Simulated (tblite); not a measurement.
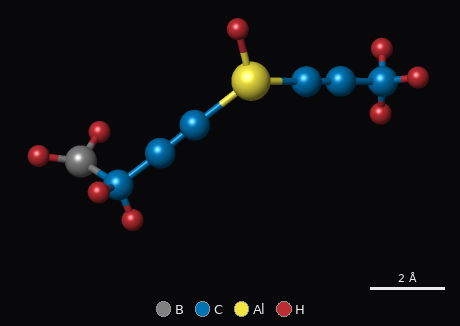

Starting structure of C6H8AlB. The picture is a ball-and-stick view, seen from a free direction.

Computed with tblite 0.8.0, GFN2-xTB geometry optimisation, gas phase.

```xyz
16

B     3.9798    1.0619   -0.1212
C     3.4729   -0.4135    0.1964
C     2.1228   -0.6363   -0.2870
C     0.9913   -0.7860   -0.7211
Al   -0.8324   -1.0468   -1.3879
C    -2.3594   -0.4417   -0.3181
C    -3.3057   -0.0667    0.3304
C    -4.4626    0.3624    1.1221
H     4.9925    1.2521   -0.7128
H     3.0932    1.8704   -0.2615
H     4.1677   -1.1553   -0.2608
H     3.4610   -0.5719    1.2895
H    -0.9964   -0.9718   -2.9905
H    -5.2927   -0.3693    1.0516
H    -4.1393    0.6026    2.1409
H    -4.9002    1.3188    0.7210
```

Q: Predict the outcome.

A: The atom that moves furthest after the best rigid fit is H9 (0.90 Å). By element the largest moves are H 0.90 Å, Al 0.24 Å, C 0.20 Å, B 0.17 Å. Some distances before and after: Al5–H13 1.613 → 1.547 Å, B1–H10 1.208 → 1.168 Å, C8–H16 1.126 → 1.090 Å, Al5–C6 1.960 → 1.941 Å. Bond angles that change, for instance: C4–Al5–C6 119.9° → 127.3°, C2–B1–H10 114.2° → 121.6°, H14–C8–H15 115.1° → 108.8°. After 103 geometry steps the energy has fallen by 0.548 eV.

The structure at the end:

```xyz
16

B     4.1399    1.0582   -0.1796
C     3.5194   -0.3761    0.0039
C     2.1384   -0.5345   -0.4018
C     0.9770   -0.6607   -0.7451
Al   -0.8730   -0.8284   -1.2923
C    -2.4506   -0.3264   -0.2787
C    -3.4426   -0.0144    0.3528
C    -4.6209    0.3601    1.1061
H     5.2486    1.2259    0.1540
H     3.5237    1.9376   -0.6398
H     4.1318   -1.0960   -0.5541
H     3.6131   -0.6792    1.0543
H    -1.1361   -1.4287   -2.6932
H    -5.3674   -0.4331    1.0557
H    -4.3583    0.5292    2.1508
H    -5.0505    1.2754    0.6982
```

The end point in the same view:

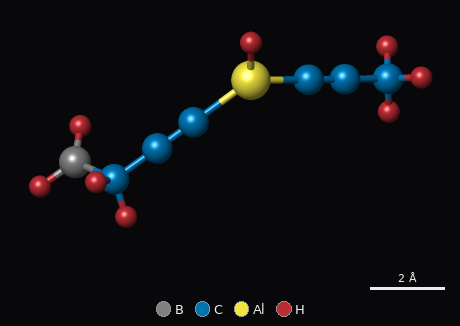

Run time: the GFN2-xTB geometry optimisation behind this (16 atoms in its input) took 0.94 s on one thread of Intel Xeon at 2.7 GHz, with a peak memory of 0.18 GiB. The host was shared with other jobs.
